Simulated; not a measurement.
Run report: BaZrO3, single-point calculation

BaZrO3 (Pm-3m, 5 atoms in the cell), computed with DFT, PBE, plane waves, PAW, spin-orbit coupling.

The structure was built on a prototype by a generator; it need not be a known phase.

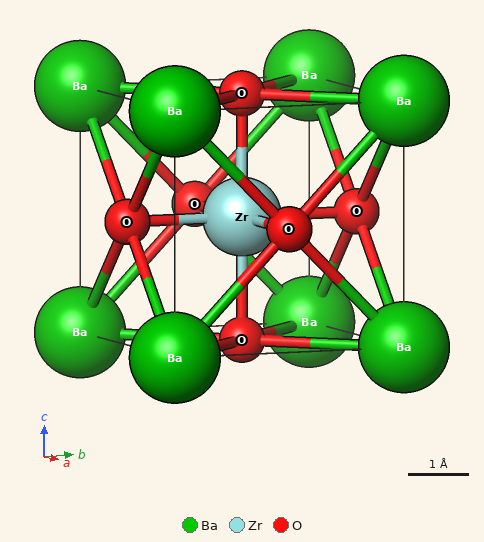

**Figure 1.** The structure (ball-and-stick view of the cell of the calculation, seen slightly off an axis). An atom can appear more than once, as a periodic image.

**The input**
```yaml
crystal:
  lattice:
    - [4.1815040793, 0.0, 0.0]
    - [0.0, 4.1815040793, 0.0]
    - [0.0, 0.0, 4.1815040793]
  atoms:
    - { symbol: Ba, position: [0.0, 0.0, 0.0] }
    - { symbol: Zr, position: [0.5, 0.5, 0.5] }
    - { symbol: O, position: [0.0, 0.5, 0.5] }
    - { symbol: O, position: [0.5, 0.5, 0.0] }
    - { symbol: O, position: [0.5, 0.0, 0.5] }
basis:
  ecutwfc: 420
  ecutrho_ratio: 4
kpoints:
  mp_grid: { grid: [2, 2, 2] }
hamiltonian:
  xc: pbe
scf:
  occupations: { method: gaussian, width: 0.05 }
output:
  forces: true
  stress: true
magnetization:
  noncollinear: true
  spin_orbit: true
```

Run as:
```bash
dft run input.yaml --threads 8 --pin off --max-ram 15360MiB --backend cpu --events-out ev --progress --plain --runs-dir out
```

**Output**
```
Engine: dft, aarch64-unknown-linux-gnu
Pseudopotentials: kind: paw_fr
Pseudopotential: Ba, paw_fr, valence charge 10, recommended cutoff 420 eV (normal), Ba.paw#standard-fr
Pseudopotential: Zr, paw_fr, valence charge 12, recommended cutoff 420 eV (normal), Zr.paw#standard-fr
Pseudopotential: O, paw_fr, valence charge 6, recommended cutoff 420 eV (normal), O.paw#standard-fr
Functional definition: PBE
  parameter kappa = 0.804
  parameter beta = 0.06672455060314922
  exchange = pbe_x(kappa = kappa, mu = beta*pi^2/3)
  correlation = pbe_c(beta = beta)
non-collinear run that drives no moment, with spin-orbit: no starting moment large enough to seed its density (crystal.atoms[].spin), no starting occupations that ask for one, no magnetisation constraint and no magnetic field, so the semilocal B_xc is pinned to zero
Crystal: 5 atoms, lattice volume = 73.113 Å³
Basis set: ecut = 420 eV, 1365 PW (Γ), exchange–correlation on 60×60×60 points (8 copies of the dense FFT grid, shifted against one another)
Bands: 50, of which v1, the nominal top of the filled ones, is band 40 counted from 1 (39 counted from 0)
Symmetry: 48 space group operations + 48 with time reversal
Magnetic group: BNS 221.93 (UNI 1595), of the structure as read, at distance tolerance 4.2e-5 Å
k-points: 4 of 8
Projection manifold: j_resolved (fully-relativistic pseudo-atomic orbitals)
Non-local potential: Ba, projectors of the file, l = 0: 3, l = 1: 4, l = 2: 4, l = 3: 4
Non-local potential: Zr, projectors of the file, l = 0: 3, l = 1: 4, l = 2: 4, l = 3: 4
Non-local potential: O, projectors of the file, l = 0: 2, l = 1: 4, l = 2: 2
PAW form: soft (Blöchl's): semilocal exchange-correlation on the pseudo side does not see the compensation charge
PAW one-centre angular grid: Ba, 194 points (default); XC on 64 Gauss nodes
PAW one-centre angular grid: Zr, 590 points (default); XC on 64 Gauss nodes
PAW one-centre angular grid: O, 110 points (default); XC on 64 Gauss nodes
Initial density: superposition of atomic densities (chi_scale 0.1, normalization cell, long waves kept (reshape's long-wave potential 0.00 eV rms))
Initial wavefunctions: pseudopotential atomic-orbital guess
Functional: x = pbe(κ = 0.804, μ = 0.2195149727645171), c = pbe(β = 0.06672455060314922)
SCF iter   1: F=—  HF=-11849.690250 eV  |F-HF|=—  |Δ(HF+E_count)|=         —  Δρ=4.70e-2  dr2=1.11e0  dr2_m=0.00e0 (ungated)  ethr=3.10e-3  |M|=0.00e0 ∫|m|=0.00e0 μB  |m|>n=0.0e0 m-floor=0.0e0 τ_xc=0.0e0  β_m=0.30  ⟨swp⟩=11.8  Hψ=571  notcnv=0
preconditioner: auto → Resta (q_TF=auto, 2.467 Å⁻¹)  ε∞=4.2  [insulator: Δε(μ)=2.880 eV  Ē_g=14.215 eV  σ=0.050 eV  W_gap=1.00  n_scr=18 (ndim 8)  ℏωp=25.3 eV  f_vac=0.000  D(μ)=0.00/eV (n_scr^D=0)  ε∞_Penn≈4.2]
spin=Noncollinear: Resta preconditioning applied to the charge; magnetization (m_x, m_y, m_z) channels mix plain (no charge-response kernel on spin).
SCF iter   2: F=—  HF=-11849.633603 eV  |F-HF|=—  |Δ(HF+E_count)|=   5.66e-2  Δρ=3.31e-2  dr2=6.12e-1  dr2_m=0.00e0 (ungated)  ethr=2.79e-3  |M|=0.00e0 ∫|m|=0.00e0 μB  |m|>n=0.0e0 m-floor=0.0e0 τ_xc=0.0e0  β_m=0.65  ⟨swp⟩=1.5  Hψ=121  notcnv=0  defer=10
SCF iter   3: F=—  HF=-11849.626822 eV  |F-HF|=—  |Δ(HF+E_count)|=   6.78e-3  Δρ=8.61e-3  dr2=3.43e-2  dr2_m=0.00e0 (ungated)  ethr=1.53e-3  |M|=0.00e0 ∫|m|=0.00e0 μB  |m|>n=0.0e0 m-floor=0.0e0 τ_xc=0.0e0  β_m=0.60  ⟨swp⟩=3.0  Hψ=188  notcnv=0  defer=14
SCF iter   4: F=—  HF=-11849.627356 eV  |F-HF|=—  |Δ(HF+E_count)|=   5.34e-4  Δρ=2.99e-3  dr2=3.87e-3  dr2_m=0.00e0 (ungated)  ethr=8.57e-5  |M|=0.00e0 ∫|m|=0.00e0 μB  |m|>n=0.0e0 m-floor=0.0e0 τ_xc=0.0e0  β_m=0.80  ⟨swp⟩=2.2  Hψ=164  notcnv=0  defer=14
SCF iter   5: F=—  HF=-11849.630206 eV  |F-HF|=—  |Δ(HF+E_count)|=   2.85e-3  Δρ=6.45e-4  dr2=1.89e-4  dr2_m=0.00e0 (ungated)  ethr=9.69e-6  |M|=0.00e0 ∫|m|=0.00e0 μB  |m|>n=0.0e0 m-floor=0.0e0 τ_xc=0.0e0  β_m=0.83  ⟨swp⟩=2.0  Hψ=148  notcnv=0  defer=14
SCF iter   6: F=—  HF=-11849.630398 eV  |F-HF|=—  |Δ(HF+E_count)|=   1.92e-4  Δρ=1.26e-4  dr2=8.37e-6  dr2_m=0.00e0 (ungated)  ethr=4.72e-7  |M|=0.00e0 ∫|m|=0.00e0 μB  |m|>n=0.0e0 m-floor=0.0e0 τ_xc=0.0e0  β_m=0.91  ⟨swp⟩=2.0  Hψ=146  notcnv=0  defer=14
SCF iter   7: F=—  HF=-11849.630416 eV  |F-HF|=—  |Δ(HF+E_count)|=   1.84e-5  Δρ=2.31e-5  dr2=4.45e-7  dr2_m=0.00e0 (ungated)  ethr=2.09e-8  |M|=0.00e0 ∫|m|=0.00e0 μB  |m|>n=0.0e0 m-floor=0.0e0 τ_xc=0.0e0  β_m=0.96  ⟨swp⟩=2.0  Hψ=164  notcnv=0  defer=14
SCF iter   8: F=-11849.630417 eV  HF=-11849.630417 eV  |F-HF|=7.69e-9  |Δ(HF+E_count)|=   7.68e-7  Δρ=3.84e-6  dr2=1.37e-8  dr2_m=0.00e0 (ungated)  ethr=2.50e-10  |M|=0.00e0 ∫|m|=0.00e0 μB  |m|>n=0.0e0 m-floor=0.0e0 τ_xc=0.0e0  ⟨swp⟩=4.5  Hψ=348  notcnv=0
SCF 1 converged in 8 iterations: F = -11849.630417 eV  dr2 = 1.37e-8
  greatest PAW one-centre occupation: 0.995 electrons in one spin orbital (limit 2), on the Zr atom at site 1 (counted from 0), in its partial waves of l = 0
```

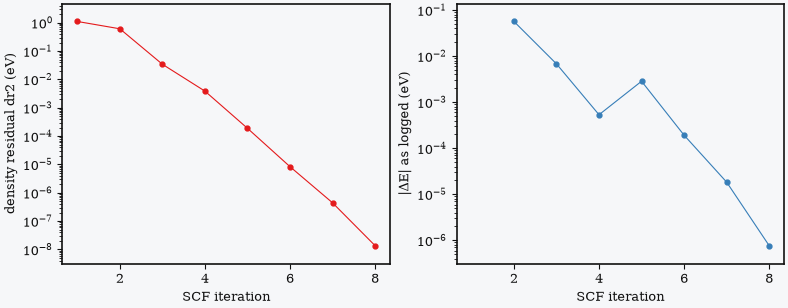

**Figure 2.** Convergence of the self-consistent field: density residual dr2 and size of the energy change against the SCF iteration. The residual falls at every step.

```
SCF converged after 8 iterations
Magnetization: |M| = 0.0000 μB,  M = (+0.0000, +0.0000, +0.0000) μB
Absolute magnetization: 0.0000 μB (∫|m|)
  site 0: m = (+0.0000, +0.0000, +0.0000) μB, |m| = 0.0000 μB  (R = 1.22 Å)
  site 1: m = (+0.0000, +0.0000, +0.0000) μB, |m| = 0.0000 μB  (R = 0.86 Å)
  site 2: m = (+0.0000, +0.0000, +0.0000) μB, |m| = 0.0000 μB  (R = 0.86 Å)
  site 3: m = (+0.0000, +0.0000, +0.0000) μB, |m| = 0.0000 μB  (R = 0.86 Å)
  site 4: m = (+0.0000, +0.0000, +0.0000) μB, |m| = 0.0000 μB  (R = 0.86 Å)
Free energy (F): -11849.630417 eV
Harris-Foulkes:  -11849.630417 eV  (|F-HF|=7.69e-9)
Internal energy: -11849.630417 eV  (E = F + TS)
E sigma→0 (E₀):  -11849.630417 eV
Fermi energy:    11.537966 eV
--- Per-component energies (eV) ---
  E_band       = -86.525294
  E_kinetic    = 1036.344979
  E_local      = -1932.850610  (includes V_loc(G=0)·N_el)
  E_nonlocal   = 275.503862
  E_hartree    = 686.054175
  E_xc         = -556.473510
  E_vxc        = -615.943641  (∫ρ·V_xc dr)
  E_paw        = -8658.103360  (= ΣΔE_a)
  E_vpaw       = -221.693330  (= ΣTr[D̂ρ^β])
  E_aug_tail   = 0.007461  (compensation charges beyond the density's cutoff)
  E_ewald      = -2700.113413
  E_smearing   = -0.000000  (= −TS)
  E_closure    = -0.000000  (closes the sum)
  Σ components = -11849.630417   (vs F -11849.630417, Δ=0.00e0)
--- Forces (eV/Å), atoms counted from 1 ---
  atom   1  Ba    -0.00000000    -0.00000000    -0.00000000
  atom   2  Zr     0.00000000     0.00000000     0.00000000
  atom   3  O     -0.00000000     0.00000000    -0.00000000
  atom   4  O     -0.00000000    -0.00000000     0.00000000
  atom   5  O     -0.00000000     0.00000000     0.00000000
  max |Σ_I F_I| component: 1.06e-23 eV/Å
--- Stress (GPa, compression-positive) ---
        6.993656       0.000000       0.000000
       -0.000000       6.993656       0.000000
        0.000000      -0.000000       6.993656
  P = ⅓ Tr σ = 6.9937 GPa (69.937 kbar)
```

**Results in brief**

```tsv
quantity	value
outcome	converged
space group (tolerance 0.01 Å)	Pm-3m (221)
electrons treated	40
free energy	−11849.6304 eV
Fermi energy	11.538 eV
net moment of the cell	0.00 μB
integrated absolute moment	0.00 μB
pressure	6.99 GPa
largest force (length of the vector)	under 0.001 eV/Å
hardware	8 threads of Arm Neoverse V2, 24 GiB of memory available, shared host
wall time	0.73 s (CPU time 3.9 s)
peak memory	0.57 GiB
```

**Remarks**

Settings chosen away from the usual ones: kpoints.mp_grid.grid = [2, 2, 2]. These settings are looser than, or depart from, a standard set-up, so the numbers are not reference values for this system.
